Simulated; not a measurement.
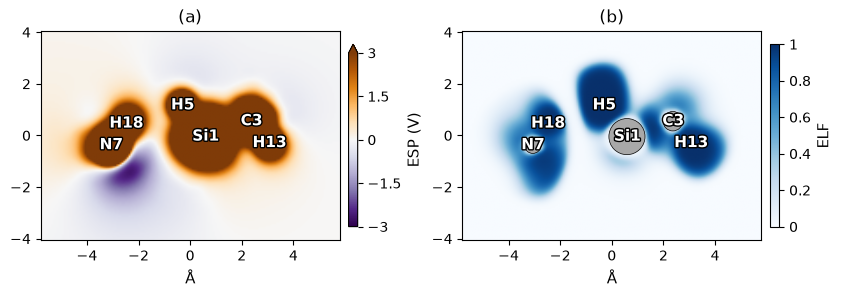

Figure 1: C₃H₁₀Si···NH₃. (a) electrostatic potential; (b) electron localisation function on the plane of atoms Si1, C3 and H13. Grey discs cover the atomic cores in the ELF map.

The reactant side of a reaction path; geometry: PBE0-D4/def2-TZVP.

Computed with RKS PBE0-D4/def2-TZVPP.

```
atom    x (Å)    y (Å)    z (Å)
  Si  -0.3937   0.1527  -0.5600
   C   0.2752  -1.5938  -0.5289
   C  -1.6196   0.3717  -1.9615
   C  -1.1786   0.5815   1.0827
   H   0.7462   1.0955  -0.8042
   H   3.3244  -0.1521   1.6473
   N   2.4374   0.3239   1.7575
   H   0.7828  -1.8469  -1.4631
   H  -0.5326  -2.3159  -0.3796
   H   0.9856  -1.7030   0.2942
   H  -1.9968   1.3967  -2.0006
   H  -1.1605   0.1463  -2.9274
   H  -2.4768  -0.2957  -1.8347
   H  -0.4509   0.4472   1.8866
   H  -1.5319   1.6156   1.1019
   H  -2.0341  -0.0690   1.2855
   H   2.5539   1.0017   2.5008
   H   2.2698   0.8438   0.9037
```

Q: What do the fields say about this system?

A: The section cuts through Si, C, H and N sites.
Si1···H18 (3.12 Å): the ELF dips to about 0 between them (a non-bonded, intermolecular contact).
C–Si (1.87 Å): the ELF peaks at about 0.95 between the atoms; a covalent bond.
N–H (1.01 Å): the ELF climbs to about 1 towards the hydrogen, as it does in any bond to H; a covalent bond by its length.
C–H (1.09 Å): the ELF climbs to about 1 towards the hydrogen (an ordinary covalent bond to hydrogen).
Si–H (1.50 Å): the ELF climbs to about 1 towards the hydrogen.
The ELF also peaks beside N7, away from the bonds: lone-pair regions.
Outside the dense part of the complex the potential is most negative (−2.6 V) near N7.

Timing: the PBE0-D4/def2-TZVPP run behind this (18 atoms in its input) took 2.2 s of wall time on one NVIDIA H100 GPU, with 4 threads of AMD EPYC 7R13. The command was `dft run in.yaml --threads 4 --pin off --events-out ev --progress --plain --max-ram 46080MiB --backend cuda --devices 0, --max-vram 37GiB`. The host and GPU were shared, so the time is rough. The program was a development build.
